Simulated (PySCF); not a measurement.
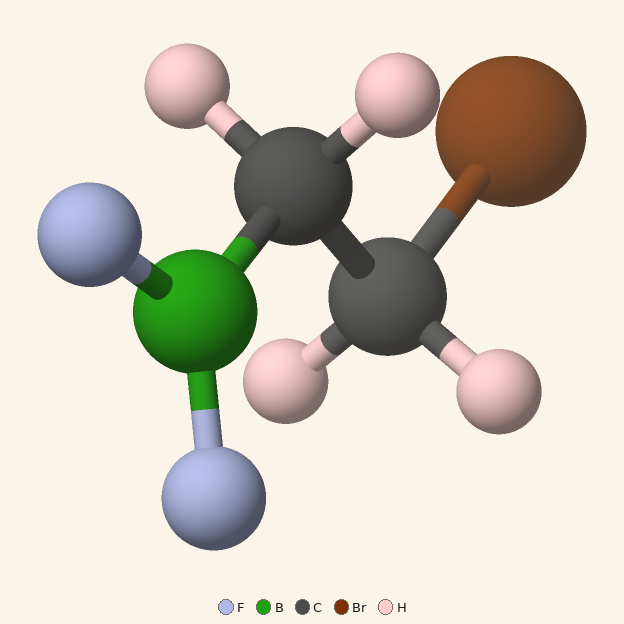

Ball-and-stick drawing of a structure. Every bond is drawn as one stick, whatever its order.

The computed structure is the end point of a PBE0-D3(BJ)/def2-SVP optimisation. No frequency run is at hand to confirm it as a minimum.

Question: Which formula does it have?

Answer: C2H4BBrF2, 10 atoms: 2 carbon, 4 hydrogen, 1 boron, 1 bromine and 2 fluorine.

Question: Count the bonded pairs by element.

Answer: 4 C–H, 2 B–F, 1 C–B, 1 C–C, 1 C–Br.

Question: Name some functional groups or characteristic bonds that it holds.

Answer: Among them: C–Br bond.

Run time: a run of the PBE0-D3(BJ)/def2-SVP geometry optimisation behind this (10 atoms in its input) took 41 s of wall time on one thread of Arm Neoverse V1, with a peak memory of 0.51 GiB. The host was shared, so the time is rough.
